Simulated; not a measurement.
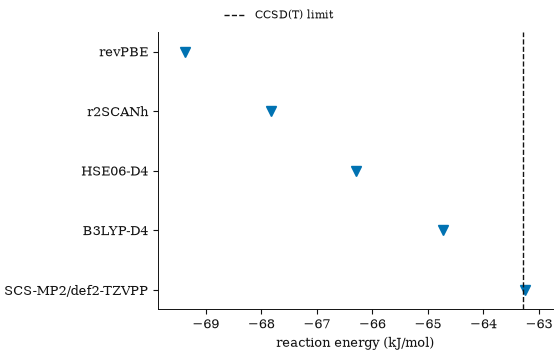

Electronic reaction energy of C₂H₈SSi (CC[SiH2]S) + H₂S (S) → SiH₄S₂ (S[SiH2]S) + C₂H₆ (CC) (SMILES in brackets) at several levels (functionals in def2-TZVPP unless a basis is named), isolated molecules at PBE0-D4 triple-zeta geometries, minima by their frequencies, no zero-point or thermal terms. The line is frozen-core CCSD(T) at the basis limit (MP2 extrapolated from triple and quadruple zeta, plus CCSD(T) less MP2 in a smaller set). No dispersion term is added to revPBE and r2SCANh. The distance of SCS-MP2/def2-TZVPP to the limit includes basis error.

> Which level comes closest to the line (CCSD(T) limit), and which misses most?

Closest SCS-MP2/def2-TZVPP (−63.2 kJ/mol), against −63.3 kJ/mol; farthest revPBE (−69.4 kJ/mol).

> Give the values.

```tsv
level	kJ/mol	less CCSD(T) limit
revPBE	−69.4	−6.1
r2SCANh	−67.8	−4.5
HSE06-D4	−66.3	−3.0
B3LYP-D4	−64.7	−1.4
SCS-MP2/def2-TZVPP	−63.2	0.0
CCSD(T) limit	−63.3	0.0
```

Caveats: one conformer of each flexible molecule.
